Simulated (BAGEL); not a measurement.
# C4H7 (SMILES [CH2]/C=C\C): UHF/3-21G (density fitting with qzvpp-jkfit)

What is the vertical ionisation energy of C4H7 at UHF/3-21G (density fitting with qzvpp-jkfit)? 

Program for the calculation: BAGEL 1.2.2.

**1. The system as given**

C4H7 has 11 atoms, charge 0, and is taken as a doublet. SMILES: `[CH2]/C=C\C`. The shape is that of a GFN2-xTB optimisation.

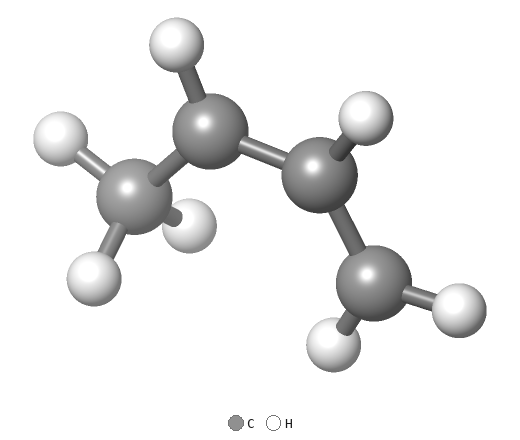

Viewed from a chosen angle; carbon grey, hydrogen white.

**2. A single-point energy at UHF/3-21G (density fitting with qzvpp-jkfit)**

calc.json

```json
{ "bagel" : [

{
  "title" : "molecule",
  "basis" : "3-21g",
  "df_basis" : "qzvpp-jkfit",
  "angstrom" : true,
  "geometry" : [
    { "atom" : "C", "xyz" : [      -0.403440,       1.595800,      -0.338920 ] },
    { "atom" : "C", "xyz" : [      -0.459790,       0.729200,       0.718940 ] },
    { "atom" : "C", "xyz" : [      -0.039500,      -0.586960,       0.711830 ] },
    { "atom" : "C", "xyz" : [       0.545850,      -1.270040,      -0.471870 ] },
    { "atom" : "H", "xyz" : [      -0.009580,       1.300750,      -1.294210 ] },
    { "atom" : "H", "xyz" : [      -0.751130,       2.608260,      -0.246530 ] },
    { "atom" : "H", "xyz" : [      -0.867740,       1.104130,       1.649980 ] },
    { "atom" : "H", "xyz" : [      -0.123830,      -1.160450,       1.622100 ] },
    { "atom" : "H", "xyz" : [      -0.076890,      -1.123100,      -1.354840 ] },
    { "atom" : "H", "xyz" : [       0.653630,      -2.336400,      -0.292380 ] },
    { "atom" : "H", "xyz" : [       1.532420,      -0.861190,      -0.704090 ] }
  ]
},

{ "title" : "uhf", "nopen" : 1 },

{ "title" : "print", "file" : "orbitals.molden", "orbitals" : true }

]}
```

Run with:

```sh
BAGEL_NUM_THREADS=1 BAGEL calc.json > calc.out
```

Log:

```text
* using 1 threads per process

  ===============================================================
  ===============================================================

  *** Geometry ***

  { "atom" : "C", "xyz" : [     -0.762391,      3.015625,     -0.640466 ] },
  { "atom" : "C", "xyz" : [     -0.868877,      1.377988,      1.358600 ] },
  { "atom" : "C", "xyz" : [     -0.074644,     -1.109194,      1.345164 ] },
  { "atom" : "C", "xyz" : [      1.031507,     -2.400028,     -0.891705 ] },
  { "atom" : "H", "xyz" : [     -0.018104,      2.458061,     -2.445702 ] },
  { "atom" : "H", "xyz" : [     -1.419430,      4.928897,     -0.465874 ] },
  { "atom" : "H", "xyz" : [     -1.639791,      2.086503,      3.118010 ] },
  { "atom" : "H", "xyz" : [     -0.234005,     -2.192933,      3.065325 ] },
  { "atom" : "H", "xyz" : [     -0.145301,     -2.122351,     -2.560277 ] },
  { "atom" : "H", "xyz" : [      1.235182,     -4.415156,     -0.552518 ] },
  { "atom" : "H", "xyz" : [      2.895854,     -1.627413,     -1.330537 ] },

  Number of auxiliary basis functions:      426

  Since a DF basis is specified, we compute 2- and 3-index integrals:
    o Being stored without compression. Storage requirement is 0.009 GB

  Number of basis functions:       50
  Number of electrons      :       31

    * METHOD: MOLECULE                             0.12

  *** Open-shell HF ***

  === Nuclear Repulsion ===
   111.8770026680

      * DIIS with orbital gradients will be used.

  === UHF iteration (3-21g) ===
      0       -154.54449172          0.03603711           0.05
      1       -154.62361693          0.00881240           0.05
      2       -154.63507356          0.00322642           0.05
      3       -154.63844697          0.00086181           0.05
      4       -154.64089686          0.00030007           0.05
      5       -154.64190660          0.00022711           0.05
      6       -154.64257068          0.00010161           0.05
      7       -154.64266139          0.00004239           0.05
      8       -154.64266923          0.00001727           0.05
      9       -154.64267014          0.00000926           0.05
     10       -154.64267043          0.00000374           0.05
     11       -154.64267047          0.00000148           0.05
     12       -154.64267047          0.00000061           0.05
     13       -154.64267047          0.00000021           0.05
     14       -154.64267047          0.00000009           0.05
     15       -154.64267047          0.00000004           0.05
     16       -154.64267047          0.00000001           0.05
     17       -154.64267047          0.00000001           0.05
    * SCF iteration converged.

    * S^2 (UHF) is 0.9567

    * Permanent dipole moment:
           (   -0.040519,     0.069752,     0.022152) a.u.

    * METHOD: UHF                                  0.90

    * METHOD: PRINT                                0.00

  ===============================================================
```

It took 1.2 s on 1 thread of Arm Neoverse V2, shared host.

**3. The singlet cation, same level**

input.json

```json
{ "bagel" : [

{
  "title" : "molecule",
  "basis" : "3-21g",
  "df_basis" : "qzvpp-jkfit",
  "angstrom" : "true",
  "geometry" : [
    { "atom" : "C", "xyz" : [      -0.403440,       1.595800,      -0.338920 ] },
    { "atom" : "C", "xyz" : [      -0.459790,       0.729200,       0.718940 ] },
    { "atom" : "C", "xyz" : [      -0.039500,      -0.586960,       0.711830 ] },
    { "atom" : "C", "xyz" : [       0.545850,      -1.270040,      -0.471870 ] },
    { "atom" : "H", "xyz" : [      -0.009580,       1.300750,      -1.294210 ] },
    { "atom" : "H", "xyz" : [      -0.751130,       2.608260,      -0.246530 ] },
    { "atom" : "H", "xyz" : [      -0.867740,       1.104130,       1.649980 ] },
    { "atom" : "H", "xyz" : [      -0.123830,      -1.160450,       1.622100 ] },
    { "atom" : "H", "xyz" : [      -0.076890,      -1.123100,      -1.354840 ] },
    { "atom" : "H", "xyz" : [       0.653630,      -2.336400,      -0.292380 ] },
    { "atom" : "H", "xyz" : [       1.532420,      -0.861190,      -0.704090 ] }
  ]
},

{
  "title" : "hf",
  "charge" : 1
},

{
  "title" : "print",
  "file" : "orbitals.molden",
  "orbitals" : "true"
}

]}
```

Run with:

```sh
BAGEL_NUM_THREADS=1 BAGEL input.json > input.out
```

Log:

```text
* using 1 threads per process

  ===============================================================
  ===============================================================

  *** Geometry ***

  { "atom" : "C", "xyz" : [     -0.762391,      3.015625,     -0.640466 ] },
  { "atom" : "C", "xyz" : [     -0.868877,      1.377988,      1.358600 ] },
  { "atom" : "C", "xyz" : [     -0.074644,     -1.109194,      1.345164 ] },
  { "atom" : "C", "xyz" : [      1.031507,     -2.400028,     -0.891705 ] },
  { "atom" : "H", "xyz" : [     -0.018104,      2.458061,     -2.445702 ] },
  { "atom" : "H", "xyz" : [     -1.419430,      4.928897,     -0.465874 ] },
  { "atom" : "H", "xyz" : [     -1.639791,      2.086503,      3.118010 ] },
  { "atom" : "H", "xyz" : [     -0.234005,     -2.192933,      3.065325 ] },
  { "atom" : "H", "xyz" : [     -0.145301,     -2.122351,     -2.560277 ] },
  { "atom" : "H", "xyz" : [      1.235182,     -4.415156,     -0.552518 ] },
  { "atom" : "H", "xyz" : [      2.895854,     -1.627413,     -1.330537 ] },

  Number of auxiliary basis functions:      426

  Since a DF basis is specified, we compute 2- and 3-index integrals:
    o Being stored without compression. Storage requirement is 0.009 GB

  Number of basis functions:       50
  Number of electrons      :       31

    * METHOD: MOLECULE                             0.12

  *** RHF ***

  === Nuclear Repulsion ===
   111.8770026680

      * DIIS with orbital gradients will be used.

  === RHF iteration (3-21g) ===
      0       -154.30630339          0.01603219           0.02
      1       -154.37121284          0.00447692           0.02
      2       -154.37615925          0.00174122           0.02
      3       -154.37691583          0.00040028           0.02
      4       -154.37697271          0.00015920           0.02
      5       -154.37698505          0.00003490           0.02
      6       -154.37698569          0.00001030           0.02
      7       -154.37698576          0.00000440           0.02
      8       -154.37698577          0.00000175           0.02
      9       -154.37698577          0.00000057           0.02
     10       -154.37698577          0.00000019           0.02
     11       -154.37698577          0.00000007           0.02
     12       -154.37698577          0.00000002           0.02
     13       -154.37698577          0.00000001           0.02
    * SCF iteration converged.

    * Permanent dipole moment:
           (    0.039826,    -0.310844,     0.076089) a.u.

    * METHOD: HF                                   0.38

    * METHOD: PRINT                                0.00

  ===============================================================
```

Run time: 0.68 s. Hardware: 1 thread of Arm Neoverse V2, shared host.

**4. Summary of results**

At UHF/3-21G (density fitting with qzvpp-jkfit):

| quantity | value |
| --- | --- |
| doublet C4H7: total energy | -154.64267 Eh |
| doublet C4H7: dipole moment | 0.21 D |
| doublet C4H7: ⟨S²⟩ | 0.957 |
| singlet cation: total energy | -154.37699 Eh |
| singlet cation: HOMO energy | -17.20 eV |
| singlet cation: LUMO energy | -5.69 eV |
| singlet cation: HOMO–LUMO gap | 11.51 eV |
| vertical ionisation energy (to the singlet cation) | 7.230 eV |

What this shows: The vertical ionisation energy comes to 7.23 eV (167 kcal/mol). Only the singlet of the ionised species was computed; a triplet could lie lower. ⟨S²⟩ (doublet C4H7) is 0.96 where a pure doublet has 0.75: the reference is spin-contaminated.
